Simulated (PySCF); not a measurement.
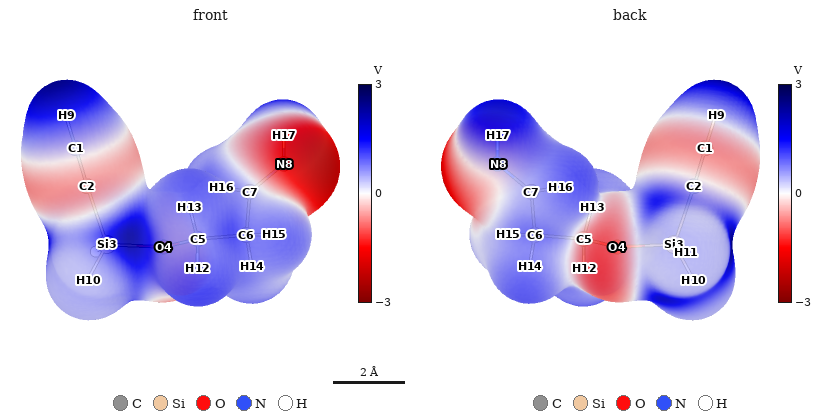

Figure. C₅H₉NOSi (SMILES [H]/N=C/CCO[SiH2]C#C). The molecular electrostatic potential painted on the density surface at 0.004 e/bohr³, seen from the front and from behind; red is negative and blue positive.

Geometry: GFN2-xTB.

Computed with PySCF, PBE0/pcSseg-1, SCF density, gas phase, non-relativistic.

Input

```
{"job": {"kind": "nmr", "xc": "PBE0", "basis": "pcSseg-1"}, "charge": 0, "multiplicity": 1}
C      2.706758     1.979719    -1.069031
C      2.532494     0.915177    -0.537902
Si     2.195881    -0.724984     0.265870
O      0.608495    -0.926462     0.535601
C     -0.466373    -0.864101    -0.351521
C     -1.779767    -0.816171     0.432158
C     -1.906010     0.465311     1.188406
N     -2.946557     1.157547     1.093560
H      2.870345     2.911029    -1.531881
H      2.729839    -1.746536    -0.642880
H      2.676214    -0.779979     1.638426
H     -0.456687    -1.749375    -1.000127
H     -0.378345     0.024925    -0.988315
H     -1.779664    -1.642314     1.148213
H     -2.628207    -0.924818    -0.242846
H     -1.027745     0.717621     1.797418
H     -2.957669     2.015440     1.641498
```

Command:

```sh
OMP_NUM_THREADS=1 python probes_run.py task.json out
```

**Where is the surface potential most negative and most positive?**

The most negative region (about −2.3 V) lies over N8, the most positive (about +2.3 V) over Si3 and H9. N8 is a likely acceptor of a hydrogen bond.

**What dipole moment does the calculation give?**

Its dipole moment is 1.60 D.

The PBE0/pcSseg-1 NMR shielding run behind this (17 atoms in its input) needed 1.8 min of wall time on one thread of Intel Xeon at 2.5 GHz, with a peak memory of 0.89 GiB. The host was shared with other jobs.
